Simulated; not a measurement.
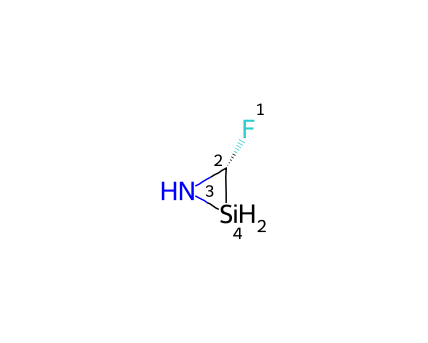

Skeletal drawing with numbered atoms; wedges and dashes mark any stereocentres. The configuration is that of a computed structure (PBE0-D4/def2-TZVP).

Q: Give the R/S and E/Z labels.

A: C2: R.

Q: Give a SMILES with the stereochemistry.

A: F[C@H]1N[SiH2]1

Time and hardware: the PBE0-D4/def2-TZVP relaxation behind this (8 atoms in its input) needed 71 s of wall time on 2 threads of Arm Neoverse V1. The host was shared, and the program was a development build.
